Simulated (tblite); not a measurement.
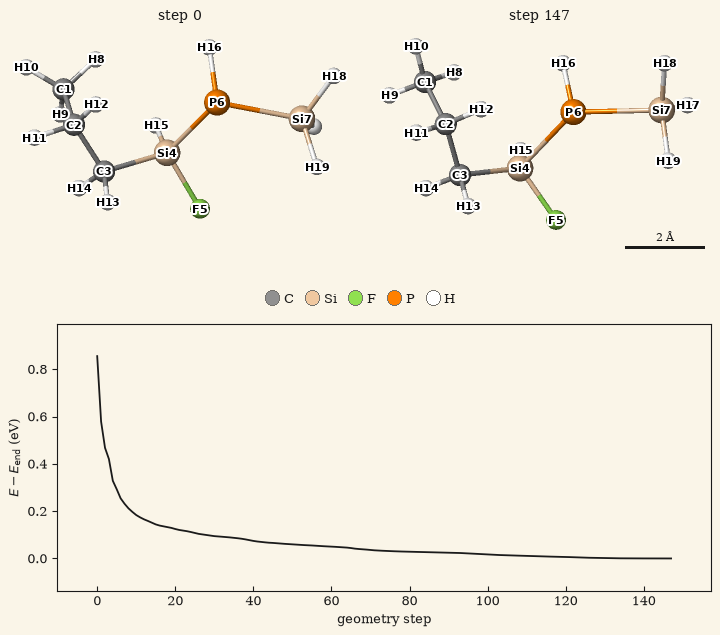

First and last geometry of a relaxation of C3H12FPSi2 (charge +1, multiplicity 2), with the history of the run. Style: ball-and-stick. Shown face on.

These are results of tblite 0.8.0, GFN2-xTB geometry optimisation, gas phase, not measurements. 

Question: What do the curves and the structures tell?

Answer: It converged. The largest moves after the best rigid fit, 1.11 Å, are those of H9 and H10. Largest moves by element: H 1.11 Å, Si 0.66 Å, P 0.56 Å, F 0.34 Å, C 0.30 Å. Among the contacts that change: Si4–P6 2.182 → 2.322 Å, P6–Si7 2.212 → 2.313 Å, P6–H16 1.462 → 1.384 Å, Si4–F5 1.678 → 1.603 Å. Among the angles between lasting bonds that change: Si4–P6–Si7 112.9° → 135.3°, C3–Si4–H15 109.7° → 126.3°, C3–Si4–P6 113.6° → 102.5°. Among other motions, groups turn about C1–C2 by about 30°. The energy falls by 0.855 eV in 147 geometry steps. The run took 1.2 s on 1 thread of Arm Neoverse V2 (shared host).
